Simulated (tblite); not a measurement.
**Geometry relaxation, with input and output: C5H13NSi**

C5H13NSi, computed with GFN2-xTB geometry optimisation, gas phase (tblite 0.8.0).

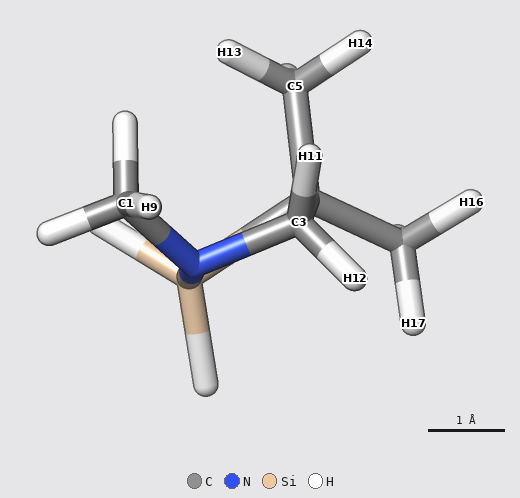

**Figure 1.** The starting structure (stick view, seen at a tilt; atoms are numbered from 1 in the order of the input). Bond lengths as drawn: C–C 1.52 to 1.58 Å, C–H 1.09 to 1.11 Å, C–N 1.47 to 1.48 Å, C–Si 1.89 Å, H–Si 1.47 to 1.48 Å and N–Si 1.69 Å.

## The input
```
{"job": {"xc": "GFN2-xTB", "basis": "xTB", "kind": "relax"}, "charge": 0, "multiplicity": 1}
C      2.503600    -0.338200    -0.165600
N      1.349500     0.470100    -0.596700
C      0.534800     0.829500     0.588600
C     -0.785100     0.105800     0.092400
C     -1.052400    -1.236100     0.804800
C     -2.028400     0.987400     0.087500
Si     0.083800    -0.057200    -1.579900
H      3.106900    -0.622000    -1.026400
H      3.152900     0.244100     0.496500
H      2.199100    -1.251400     0.369300
H      0.889300     0.484600     1.561500
H      0.410300     1.920400     0.693700
H     -0.169700    -1.875900     0.843600
H     -1.363800    -1.068800     1.830800
H     -1.853000    -1.784300     0.297100
H     -2.355500     1.201000     1.126100
H     -1.839300     1.957700    -0.391300
H     -2.858800     0.498700    -0.431200
H      0.328500    -1.440200    -2.042000
H     -0.257900     0.985300    -2.561900
```

The first line tells a small driver script what to run in tblite; the rest is the geometry in Å.

Machine: 1 CPU thread, shared host.

Launch command:
```bash
OMP_NUM_THREADS=1 python <driver script> task.json out
```

## Log
```
step      E/eV     max force
  0    -597.90455    3.653
  1    -598.06450    0.618
  2    -598.09429    0.550
  3    -598.13417    0.305
  4    -598.14745    0.316
  5    -598.16482    0.303
  6    -598.17508    0.343
  7    -598.18507    0.237
  8    -598.19264    0.201
  9    -598.20134    0.216
 10    -598.21041    0.249
 11    -598.21988    0.277
 12    -598.22883    0.239
 13    -598.23694    0.220
 14    -598.24393    0.212
 15    -598.25058    0.186
 16    -598.25745    0.247
 17    -598.26459    0.252
 18    -598.27154    0.179
 19    -598.27767    0.158
 20    -598.28315    0.158
 21    -598.28858    0.192
 22    -598.29436    0.224
 23    -598.30028    0.181
 24    -598.30586    0.162
 25    -598.31075    0.161
 26    -598.31521    0.141
 27    -598.32004    0.167
 28    -598.32596    0.215
 29    -598.33335    0.243
 30    -598.34221    0.234
 31    -598.35176    0.251
 32    -598.35872    0.216
 33    -598.36228    0.482
 34    -598.37038    0.174
 35    -598.37582    0.147
 36    -598.38350    0.143
 37    -598.39038    0.202
 38    -598.39703    0.190
 39    -598.40490    0.184
 40    -598.41152    0.185
 41    -598.41640    0.199
 42    -598.42236    0.231
 43    -598.42973    0.249
 44    -598.43765    0.200
 45    -598.44417    0.213
 46    -598.45065    0.237
 47    -598.45754    0.226
 48    -598.46533    0.204
 49    -598.47214    0.195
 50    -598.47853    0.195
 51    -598.48280    0.136
 52    -598.48549    0.102
 53    -598.48723    0.091
 54    -598.48859    0.098
 55    -598.48959    0.078
 56    -598.49041    0.049
 57    -598.49090    0.054
 58    -598.49190    0.065
 59    -598.49269    0.055
 60    -598.49346    0.062
 61    -598.49416    0.062
 62    -598.49497    0.069
 63    -598.49572    0.059
 64    -598.49624    0.041
 65    -598.49653    0.039
 66    -598.49674    0.033
 67    -598.49692    0.028
 68    -598.49708    0.027
 69    -598.49719    0.024
 70    -598.49728    0.024
 71    -598.49737    0.028
 72    -598.49749    0.024
 73    -598.49760    0.026
 74    -598.49770    0.023
 75    -598.49779    0.021
 76    -598.49789    0.035
 77    -598.49799    0.036
 78    -598.49807    0.027
 79    -598.49812    0.013
 80    -598.49815    0.013
 81    -598.49817    0.012
 82    -598.49819    0.009
 83    -598.49820    0.008
 84    -598.49822    0.009
 85    -598.49823    0.009
 86    -598.49824    0.008
 87    -598.49826    0.010
 88    -598.49829    0.010
 89    -598.49831    0.015
 90    -598.49833    0.013
 91    -598.49835    0.011
 92    -598.49837    0.009
 93    -598.49838    0.007
 94    -598.49839    0.008
 95    -598.49840    0.008
 96    -598.49841    0.007
 97    -598.49841    0.007
 98    -598.49842    0.009
 99    -598.49843    0.010
100    -598.49845    0.010
101    -598.49846    0.008
102    -598.49847    0.007
103    -598.49848    0.007
104    -598.49849    0.007
105    -598.49850    0.007
106    -598.49851    0.005
107    -598.49851    0.006
108    -598.49852    0.006
109    -598.49852    0.005
110    -598.49853    0.005
111    -598.49853    0.005
112    -598.49853    0.005
113    -598.49854    0.006
114    -598.49854    0.005
115    -598.49854    0.004
116    -598.49855    0.004
117    -598.49855    0.005
118    -598.49855    0.005
119    -598.49856    0.005
120    -598.49856    0.007
121    -598.49857    0.009
122    -598.49858    0.010
123    -598.49860    0.010
124    -598.49861    0.008
125    -598.49862    0.008
126    -598.49863    0.007
127    -598.49864    0.008
128    -598.49865    0.007
129    -598.49866    0.006
130    -598.49866    0.006
131    -598.49867    0.007
132    -598.49867    0.006
133    -598.49868    0.005
134    -598.49869    0.006
135    -598.49870    0.006
136    -598.49870    0.008
137    -598.49871    0.009
138    -598.49873    0.010
139    -598.49875    0.010
140    -598.49877    0.010
141    -598.49879    0.010
142    -598.49880    0.007
143    -598.49881    0.006
144    -598.49881    0.007
145    -598.49882    0.006
146    -598.49882    0.005
147    -598.49882    0.004
148    -598.49883    0.003
149    -598.49883    0.004
150    -598.49883    0.004
151    -598.49883    0.004
152    -598.49884    0.004
153    -598.49884    0.004
154    -598.49884    0.003
155    -598.49884    0.003
156    -598.49885    0.004
157    -598.49885    0.003
158    -598.49885    0.003
159    -598.49885    0.002
```

## Trajectory as extended XYZ (Å, eV, eV/Å), 11 of the 12 frames kept, from step=0 to step=159
```
20
Properties=species:S:1:pos:R:3:forces:R:3 step=0 energy=-597.90455
C     2.5036   -0.3382   -0.1656   -0.0180   0.4440  -0.4770
N     1.3495    0.4701   -0.5967    2.6120   0.1640   2.5490
C     0.5348    0.8295    0.5886   -1.4270  -0.2690  -0.4730
C    -0.7851    0.1058    0.0924   -0.2760   0.3460   0.5000
C    -1.0524   -1.2361    0.8048    0.0140   0.4070  -0.1570
C    -2.0284    0.9874    0.0875   -0.2150   0.2520   0.7430
Si    0.0838   -0.0572   -1.5799   -0.7720  -0.9800  -1.3830
H     3.1069   -0.6220   -1.0264   -0.1370  -0.0470  -0.1090
H     3.1529    0.2441    0.4965   -0.1970   0.0500  -0.0380
H     2.1991   -1.2514    0.3693    0.0200   0.2200  -0.1380
H     0.8893    0.4846    1.5615    0.1910  -0.3190  -0.2750
H     0.4103    1.9204    0.6937    0.0070  -0.2950  -0.3310
H    -0.1697   -1.8759    0.8436   -0.0230   0.1540  -0.1830
H    -1.3638   -1.0688    1.8308   -0.0900   0.1090   0.1820
H    -1.8530   -1.7843    0.2971    0.1880   0.1490   0.0320
H    -2.3555    1.2010    1.1261    0.0930  -0.1130  -0.4580
H    -1.8393    1.9577   -0.3913    0.0170  -0.3800   0.0670
H    -2.8588    0.4987   -0.4312    0.2090   0.0660   0.0820
H     0.3285   -1.4402   -2.0420   -0.2690   0.2920  -0.1600
H    -0.2579    0.9853   -2.5619    0.0740  -0.2510   0.0280
20
Properties=species:S:1:pos:R:3:forces:R:3 step=14 energy=-598.24393
C     2.5835   -0.3059   -0.1513    0.0920   0.0030   0.0580
N     1.3664    0.3920   -0.4768    0.1080  -0.0510  -0.0480
C     0.4527    0.7691    0.6133    0.1520  -0.0490  -0.0190
C    -0.8334    0.1262    0.0632    0.0800   0.0760   0.0530
C    -1.0761   -1.1848    0.7955   -0.0480  -0.0130   0.0130
C    -2.0610    1.0109    0.1169   -0.0540   0.0190   0.0270
Si    0.1252   -0.1190   -1.5851   -0.0630  -0.0510  -0.0480
H     3.1159   -0.5465   -1.0723   -0.0980  -0.0150   0.0430
H     3.2512    0.2912    0.4758   -0.1130   0.1770  -0.0290
H     2.3808   -1.2400    0.3964    0.0760   0.0400  -0.0820
H     0.7801    0.3852    1.5801   -0.0170  -0.1310   0.0630
H     0.3816    1.8579    0.7012    0.0530  -0.0090  -0.1140
H    -0.1716   -1.7896    0.8045   -0.0290  -0.0540  -0.0380
H    -1.3624   -0.9964    1.8294   -0.0400   0.0160   0.0700
H    -1.8695   -1.7527    0.3201   -0.0680  -0.0850  -0.0490
H    -2.3527    1.2013    1.1505   -0.0050   0.0190   0.0110
H    -1.8770    1.9674   -0.3679    0.0000  -0.0340  -0.0210
H    -2.8915    0.5202   -0.3839   -0.0700   0.0270  -0.0380
H     0.1765   -1.4575   -2.1888   -0.0260   0.0770   0.1430
H    -0.1241    0.8815   -2.6238    0.0680   0.0370   0.0060
20
Properties=species:S:1:pos:R:3:forces:R:3 step=28 energy=-598.32596
C     2.6857   -0.2153   -0.1700   -0.0630   0.0650  -0.0590
N     1.3276    0.1520   -0.4306   -0.0550   0.1550  -0.0040
C     0.4680    0.6472    0.6347   -0.0810   0.0020   0.0840
C    -0.8659    0.1324    0.0627   -0.0270  -0.1750  -0.0440
C    -1.1820   -1.1858    0.7676   -0.0070  -0.0620   0.0090
C    -2.0734    1.0521    0.1368    0.1380  -0.0260  -0.0490
Si    0.0981   -0.1814   -1.5838    0.0080   0.0080   0.0610
H     3.1862   -0.4214   -1.1123    0.0350  -0.0440  -0.0340
H     3.2169    0.5893    0.3426    0.0160   0.0910  -0.0010
H     2.7349   -1.1083    0.4632    0.0770  -0.0710   0.0420
H     0.7229    0.2213    1.6068    0.0240  -0.0250   0.1170
H     0.5135    1.7383    0.7117    0.0270   0.0310  -0.0010
H    -0.3039   -1.8301    0.7559   -0.0570  -0.0490  -0.0070
H    -1.4485   -1.0032    1.8113   -0.0390   0.0010  -0.0530
H    -2.0030   -1.7210    0.2912    0.0140   0.0750  -0.0170
H    -2.3483    1.2667    1.1716    0.0530  -0.0250  -0.0380
H    -1.8749    1.9929   -0.3679   -0.0070   0.0620  -0.0300
H    -2.9247    0.5701   -0.3466    0.0590   0.0860   0.0260
H    -0.0404   -1.5406   -2.1161    0.0100   0.0680  -0.0440
H     0.1060    0.8554   -2.6320   -0.1260  -0.1690   0.0420
20
Properties=species:S:1:pos:R:3:forces:R:3 step=43 energy=-598.42973
C     2.7686   -0.0012   -0.2294   -0.0320   0.0060   0.0700
N     1.3400    0.0253   -0.3650    0.0050   0.1040   0.0220
C     0.4910    0.4809    0.7294   -0.0250  -0.0370   0.0110
C    -0.8485    0.0348    0.1090   -0.0530   0.0810   0.0610
C    -1.3806   -1.2473    0.7392    0.0390  -0.0060  -0.0250
C    -1.9279    1.0974    0.1319   -0.0630   0.1150  -0.0240
Si    0.1122   -0.2899   -1.5244   -0.0360   0.0090   0.1410
H     3.2218   -0.2634   -1.1849   -0.0240  -0.0040   0.0850
H     3.1686    0.9658    0.1044   -0.1160   0.0220  -0.1340
H     3.0637   -0.7383    0.5299    0.0180  -0.0470  -0.0950
H     0.7338    0.0032    1.6867    0.0140  -0.0240  -0.0860
H     0.5588    1.5728    0.8593   -0.0180  -0.1710   0.0360
H    -0.6246   -2.0272    0.7215    0.0710  -0.0220   0.0440
H    -1.6956   -1.0974    1.7738    0.0250   0.0790  -0.0570
H    -2.2354   -1.6050    0.1679   -0.0390  -0.0040   0.0360
H    -2.2026    1.3750    1.1489    0.0530  -0.0300   0.0850
H    -1.5990    1.9923   -0.3855    0.0410   0.1160  -0.0390
H    -2.8268    0.7370   -0.3612   -0.0350  -0.0440  -0.0730
H    -0.0780   -1.6497   -2.0106    0.1320  -0.1850  -0.1020
H    -0.0446    0.6459   -2.6438    0.0410   0.0460   0.0450
20
Properties=species:S:1:pos:R:3:forces:R:3 step=57 energy=-598.49090
C     2.7574    0.1252   -0.2834   -0.0290   0.0090   0.0180
N     1.3331   -0.0187   -0.3410    0.0190   0.0130   0.0080
C     0.4819    0.3431    0.7795    0.0150  -0.0180   0.0270
C    -0.8656   -0.0181    0.1184    0.0260   0.0350  -0.0040
C    -1.4964   -1.2544    0.7433    0.0160   0.0330  -0.0020
C    -1.8442    1.1477    0.1181    0.0020  -0.0090  -0.0100
Si    0.1198   -0.3797   -1.4948    0.0050  -0.0220  -0.0490
H     3.1847   -0.1903   -1.2334   -0.0010   0.0110   0.0200
H     3.0488    1.1662   -0.0927   -0.0150  -0.0180  -0.0160
H     3.1811   -0.4948    0.5172   -0.0360   0.0230  -0.0300
H     0.7155   -0.2436    1.6742   -0.0010  -0.0220   0.0240
H     0.5643    1.4062    1.0364    0.0080  -0.0160  -0.0080
H    -0.7807   -2.0732    0.7581   -0.0090  -0.0110   0.0330
H    -1.8196   -1.0584    1.7661   -0.0100   0.0170   0.0080
H    -2.3615   -1.5741    0.1649   -0.0100   0.0220   0.0090
H    -2.1080    1.4266    1.1402   -0.0020  -0.0230  -0.0230
H    -1.4118    2.0201   -0.3706    0.0000  -0.0490   0.0190
H    -2.7614    0.8855   -0.4078    0.0380  -0.0250  -0.0040
H     0.1625   -1.7591   -1.9920   -0.0240   0.0400  -0.0030
H    -0.1052    0.5546   -2.6035    0.0080   0.0110  -0.0170
20
Properties=species:S:1:pos:R:3:forces:R:3 step=86 energy=-598.49824
C     2.7534    0.1784   -0.3013    0.0000  -0.0020  -0.0060
N     1.3375   -0.0253   -0.3454   -0.0080   0.0000   0.0020
C     0.4941    0.2866    0.7954    0.0030  -0.0030   0.0030
C    -0.8557   -0.0472    0.1273    0.0040  -0.0010   0.0040
C    -1.5357   -1.2494    0.7646    0.0010   0.0020  -0.0010
C    -1.8054    1.1400    0.1029    0.0000  -0.0050  -0.0010
Si    0.1217   -0.3960   -1.4944    0.0020   0.0070   0.0030
H     3.1922   -0.1505   -1.2407    0.0020   0.0010  -0.0050
H     3.0023    1.2360   -0.1483   -0.0010   0.0030   0.0010
H     3.2007   -0.3959    0.5176    0.0020  -0.0050   0.0030
H     0.7312   -0.3421    1.6611    0.0040   0.0000   0.0030
H     0.5823    1.3364    1.0992   -0.0030  -0.0060   0.0000
H    -0.8562   -2.0975    0.8109    0.0010   0.0040  -0.0020
H    -1.8647   -1.0161    1.7785    0.0030   0.0010  -0.0030
H    -2.4081   -1.5445    0.1839    0.0010   0.0040   0.0000
H    -2.1109    1.4110    1.1146   -0.0020  -0.0010  -0.0030
H    -1.3310    2.0049   -0.3556   -0.0060   0.0050   0.0030
H    -2.6996    0.8987   -0.4689   -0.0020   0.0030  -0.0060
H     0.1501   -1.7669   -2.0101    0.0000   0.0000   0.0030
H    -0.1035    0.5503   -2.5945   -0.0010  -0.0060   0.0010
20
Properties=species:S:1:pos:R:3:forces:R:3 step=101 energy=-598.49846
C     2.7542    0.1777   -0.3032    0.0010   0.0010   0.0040
N     1.3370   -0.0177   -0.3466    0.0060  -0.0030   0.0020
C     0.4953    0.2885    0.7971   -0.0010   0.0010   0.0010
C    -0.8545   -0.0454    0.1291   -0.0040   0.0040  -0.0010
C    -1.5340   -1.2476    0.7663    0.0020  -0.0010  -0.0010
C    -1.8068    1.1396    0.1004   -0.0040   0.0030  -0.0010
Si    0.1214   -0.3956   -1.4926   -0.0040  -0.0010   0.0040
H     3.1897   -0.1446   -1.2467   -0.0020   0.0050   0.0000
H     3.0074    1.2329   -0.1405    0.0060  -0.0030   0.0010
H     3.2010   -0.4068    0.5093   -0.0050   0.0030  -0.0050
H     0.7345   -0.3433    1.6601    0.0020  -0.0010  -0.0010
H     0.5821    1.3370    1.1053    0.0000   0.0000  -0.0010
H    -0.8544   -2.0957    0.8093    0.0000  -0.0030   0.0000
H    -1.8599   -1.0160    1.7815   -0.0010   0.0020  -0.0030
H    -2.4076   -1.5408    0.1868   -0.0010   0.0010   0.0030
H    -2.1289    1.4020    1.1092    0.0000   0.0000   0.0000
H    -1.3305    2.0107   -0.3446    0.0050  -0.0050   0.0030
H    -2.6914    0.8999   -0.4872   -0.0030   0.0000   0.0020
H     0.1488   -1.7696   -2.0001    0.0000  -0.0020  -0.0040
H    -0.1086    0.5454   -2.5957    0.0040  -0.0040  -0.0020
20
Properties=species:S:1:pos:R:3:forces:R:3 step=115 energy=-598.49854
C     2.7542    0.1798   -0.3044   -0.0020   0.0000   0.0000
N     1.3368   -0.0135   -0.3471   -0.0020   0.0000  -0.0010
C     0.4950    0.2890    0.7975   -0.0010  -0.0010   0.0000
C    -0.8549   -0.0457    0.1294    0.0010   0.0010  -0.0010
C    -1.5352   -1.2472    0.7672    0.0000   0.0010   0.0010
C    -1.8069    1.1397    0.1004    0.0010   0.0000   0.0000
Si    0.1218   -0.3981   -1.4916    0.0010  -0.0030  -0.0020
H     3.1867   -0.1352   -1.2516    0.0020   0.0030   0.0000
H     3.0095    1.2332   -0.1342    0.0010   0.0000   0.0030
H     3.2022   -0.4117    0.5021   -0.0010   0.0000   0.0000
H     0.7354   -0.3440    1.6593    0.0000  -0.0010  -0.0010
H     0.5805    1.3370    1.1076    0.0000  -0.0010   0.0000
H    -0.8577   -2.0970    0.8092    0.0010   0.0000  -0.0030
H    -1.8591   -1.0151    1.7827   -0.0010   0.0030   0.0020
H    -2.4108   -1.5380    0.1894    0.0000  -0.0010  -0.0010
H    -2.1345    1.3976    1.1086    0.0010   0.0010   0.0000
H    -1.3265    2.0122   -0.3373   -0.0010  -0.0020  -0.0020
H    -2.6885    0.9035   -0.4931    0.0010   0.0000   0.0010
H     0.1492   -1.7736   -1.9970   -0.0010   0.0030   0.0030
H    -0.1024    0.5377   -2.6003   -0.0010  -0.0010   0.0020
20
Properties=species:S:1:pos:R:3:forces:R:3 step=130 energy=-598.49866
C     2.7529    0.1896   -0.3055    0.0020   0.0000  -0.0010
N     1.3359   -0.0047   -0.3517   -0.0010   0.0030   0.0010
C     0.4956    0.2837    0.7974    0.0000  -0.0010   0.0010
C    -0.8545   -0.0484    0.1289    0.0000  -0.0020   0.0040
C    -1.5397   -1.2459    0.7687   -0.0010   0.0000   0.0020
C    -1.8010    1.1412    0.0974    0.0000  -0.0010   0.0010
Si    0.1216   -0.4064   -1.4910    0.0010   0.0030   0.0020
H     3.1866   -0.0996   -1.2603   -0.0020   0.0010  -0.0010
H     3.0038    1.2392   -0.1083    0.0040   0.0000   0.0000
H     3.2034   -0.4202    0.4860    0.0030  -0.0030   0.0010
H     0.7385   -0.3578    1.6523    0.0000  -0.0020  -0.0010
H     0.5806    1.3284    1.1185   -0.0020  -0.0010  -0.0030
H    -0.8665   -2.0994    0.8092   -0.0030   0.0010  -0.0010
H    -1.8595   -1.0115    1.7851   -0.0020   0.0000  -0.0010
H    -2.4184   -1.5322    0.1932    0.0020  -0.0010   0.0020
H    -2.1292    1.4012    1.1047   -0.0010   0.0000   0.0020
H    -1.3150    2.0109   -0.3394   -0.0010   0.0010  -0.0060
H    -2.6823    0.9090   -0.4979   -0.0020   0.0010   0.0000
H     0.1426   -1.7867   -1.9836    0.0030  -0.0010   0.0000
H    -0.1005    0.5204   -2.6068   -0.0010   0.0010  -0.0010
20
Properties=species:S:1:pos:R:3:forces:R:3 step=144 energy=-598.49881
C     2.7530    0.1961   -0.3068    0.0000  -0.0010   0.0020
N     1.3333    0.0231   -0.3591   -0.0010   0.0000  -0.0010
C     0.4947    0.2839    0.7977    0.0020   0.0010   0.0000
C    -0.8548   -0.0509    0.1293    0.0010   0.0030  -0.0020
C    -1.5431   -1.2442    0.7736    0.0020   0.0020  -0.0010
C    -1.7984    1.1413    0.0913    0.0000  -0.0020   0.0000
Si    0.1225   -0.4112   -1.4896   -0.0010  -0.0010  -0.0010
H     3.1810   -0.0542   -1.2752   -0.0030   0.0010   0.0040
H     3.0160    1.2326   -0.0625   -0.0010  -0.0030  -0.0020
H     3.1993   -0.4545    0.4548    0.0010   0.0020  -0.0030
H     0.7453   -0.3692    1.6414    0.0000  -0.0030  -0.0010
H     0.5719    1.3240    1.1350    0.0020   0.0020   0.0020
H    -0.8725   -2.0996    0.8152   -0.0010  -0.0020   0.0030
H    -1.8602   -1.0055    1.7898   -0.0010  -0.0010   0.0010
H    -2.4238   -1.5301    0.2011    0.0020   0.0030  -0.0030
H    -2.1238    1.4090    1.0978   -0.0020  -0.0010  -0.0040
H    -1.3106    2.0065   -0.3527   -0.0040  -0.0060   0.0010
H    -2.6815    0.9073   -0.5009    0.0020   0.0020   0.0030
H     0.1480   -1.7971   -1.9684   -0.0010   0.0030   0.0010
H    -0.1015    0.5033   -2.6149    0.0030  -0.0020   0.0030
20
Properties=species:S:1:pos:R:3:forces:R:3 step=159 energy=-598.49885
C     2.7530    0.2000   -0.3083   -0.0010   0.0000   0.0000
N     1.3329    0.0316   -0.3609   -0.0010   0.0000  -0.0010
C     0.4956    0.2826    0.7990    0.0000   0.0000   0.0000
C    -0.8540   -0.0516    0.1303   -0.0010  -0.0010  -0.0010
C    -1.5454   -1.2428    0.7748    0.0000  -0.0010   0.0000
C    -1.7970    1.1408    0.0899    0.0000   0.0010   0.0000
Si    0.1231   -0.4137   -1.4882    0.0010   0.0000  -0.0010
H     3.1786   -0.0382   -1.2807    0.0000   0.0000   0.0000
H     3.0182    1.2326   -0.0511    0.0010   0.0010   0.0000
H     3.2000   -0.4612    0.4437    0.0010  -0.0010   0.0000
H     0.7482   -0.3765    1.6376    0.0000  -0.0010  -0.0010
H     0.5720    1.3203    1.1435    0.0000   0.0010   0.0000
H    -0.8775   -2.1002    0.8191    0.0010   0.0000   0.0010
H    -1.8646   -1.0025    1.7900    0.0000   0.0000   0.0000
H    -2.4254   -1.5268    0.2002    0.0000  -0.0010   0.0000
H    -2.1224    1.4114    1.0954   -0.0010   0.0000   0.0010
H    -1.3094    2.0044   -0.3567    0.0010   0.0020  -0.0010
H    -2.6802    0.9055   -0.5015   -0.0010   0.0010   0.0000
H     0.1470   -1.8016   -1.9617   -0.0010   0.0000   0.0010
H    -0.0979    0.4964   -2.6173    0.0010  -0.0010   0.0010
```

## Summary

| quantity | value |
| --- | --- |
| outcome | converged |
| total energy | −598.4988 eV |
| wall time | 0.87 s |
| peak memory | 0.18 GiB |

Hardware: one thread of Arm Neoverse V2. The machine was shared with other jobs.
